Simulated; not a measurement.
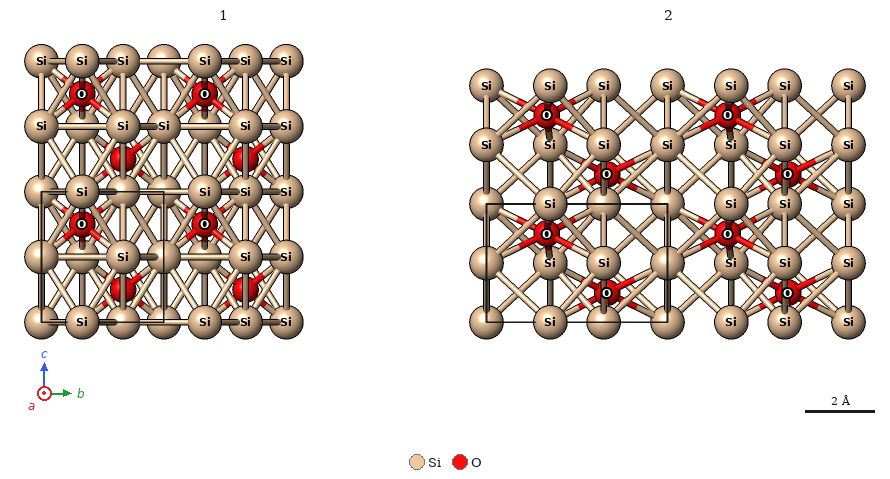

Two geometries of solid Si₃O (a generated structure, set up in P6_322) (coarse preliminary run), drawn at one scale. One is the start of a relaxation, the other its converged end. A ball-and-stick model of the cell of the calculation, repeated 1 × 2 × 2 with one cell outlined, seen along the a axis.

The calculation used DFT PBE, scalar-relativistic, plane waves, PAW. Set-up: plane-wave cutoff 420 eV; k-point mesh 6 × 6 × 6; occupations gaussian; smearing width 0.1 eV; no spin polarisation; cell and atoms relaxed; force threshold 0.05 eV/Å; at most 80 steps.

Q: Which one is relaxed?

A: Structure 2 is the relaxed one. The energy falls by 23.442 eV per cell of the calculation in 15 accepted moves (19 points after the start). Largest force component: 5.9 eV/Å at the start, 0.0095 eV/Å at the end. The pressure goes from 207.90 to −0.06 GPa. The line search rejected the trial step at point 14 of the run. The SCF was repeated 3 times at an unchanged geometry on a basis and grid sized afresh for the cell, which shifted the energy by 1.418 eV per cell of the calculation at most. The largest moves relative to the cell, 0.12 Å, are those of Si atoms. O stays in place. Cell: a = b 4.157 → 6.146 Å (+47.8 %), c 3.837 → 3.477 Å (−9.4 %). Volume +98.0 %. Among the contacts that change: Si–Si 2.400 → 3.755 Å, Si–Si 2.400 → 3.450 Å, O–Si 1.685 → 2.173 Å, Si–Si 2.367 → 2.779 Å. Among the angles between lasting bonds that change: Si–O–Si 89.2° → 70.6°, Si–O–Si 90.8° → 105.1°, Si–O–Si 89.2° → 79.5°. The space group stays P6_322 (No. 182).

Run time: a run of the PBE cell relaxation behind this (8 atoms in its input) took 68 s on 2 threads of Arm Neoverse V1, with a peak memory of 0.38 GiB. Command: `dft run input.yaml --threads 2 --pin off --max-ram 6144MiB --backend cpu --events-out ev --progress --plain --runs-dir out`. The host was shared, so the time is rough. The program was a development build.
